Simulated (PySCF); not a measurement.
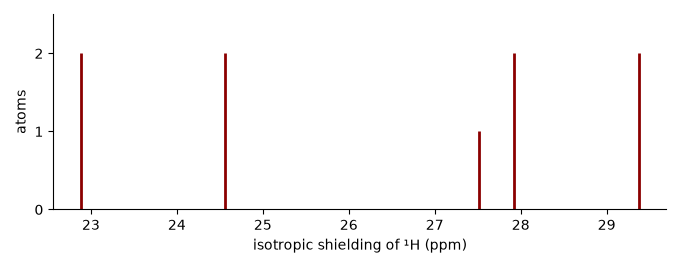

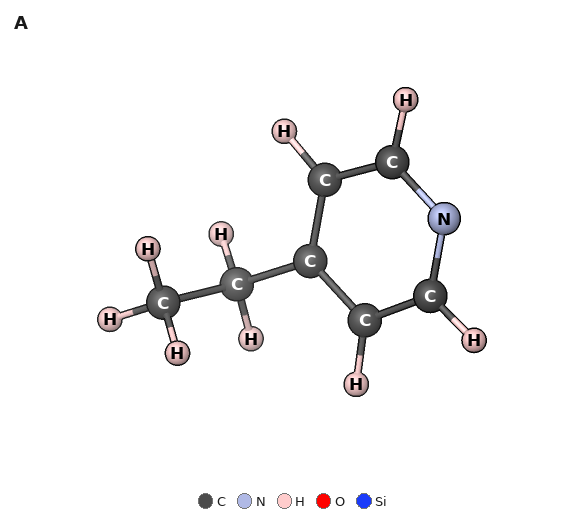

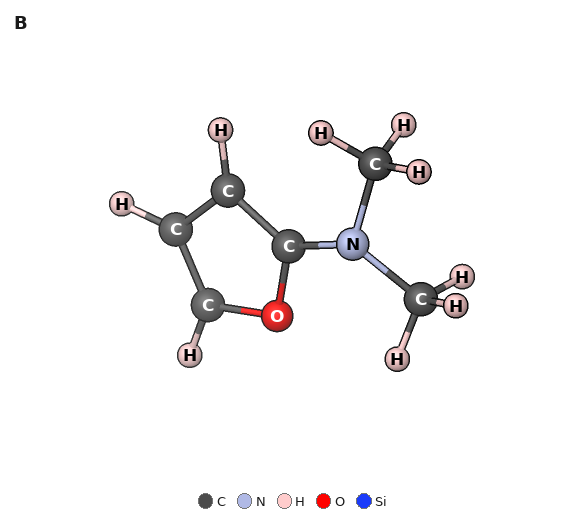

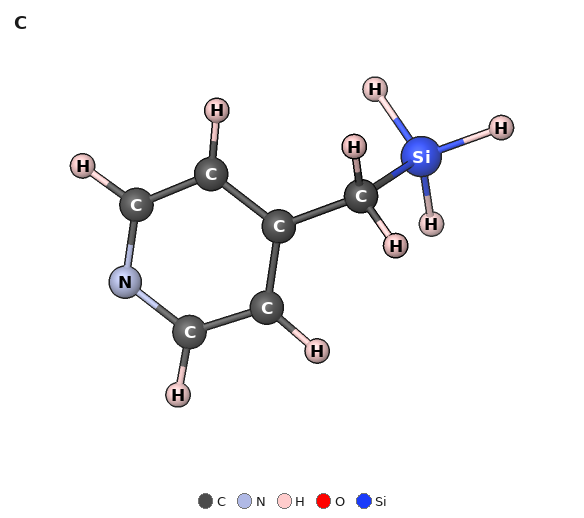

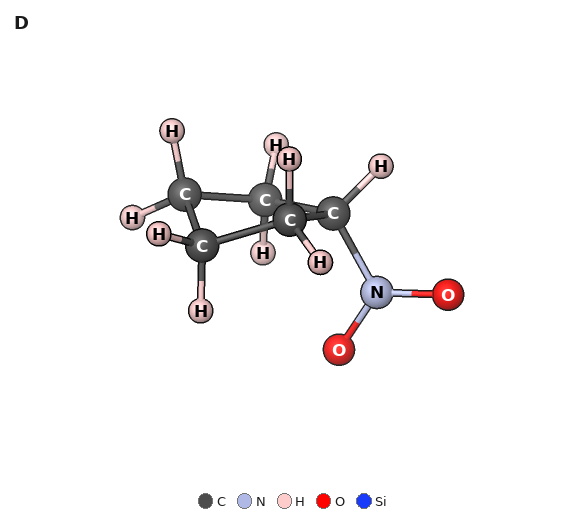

The sticks are computed shieldings of one of the molecules, for one fixed geometry (GFN2-xTB) without averaging over rotations. Low shielding means a high chemical shift. Method: GIAO PBE0/pcSseg-1 NMR shielding, non-relativistic, gas phase (PySCF 2.14.0).

Which molecule gives this pattern?

Answer. C, `[SiH3]Cc1ccncc1`. Its 9 H atoms give lines at 22.89 (2 atoms), 24.56 (2 atoms), 27.52, 27.92 (2 atoms), 29.37 (2 atoms) ppm.

The geometry is semi-empirical. Around Si such bond lengths and angles can be off by a tenth of an ångström or more and by several degrees, and values that hang on the shape move with them.

Cost: 4 timed runs behind this (PBE0/pcSseg-1 NMR shielding; inputs of 17 atoms) took 25 to 51 s of wall time each, on one thread (processor not recorded).
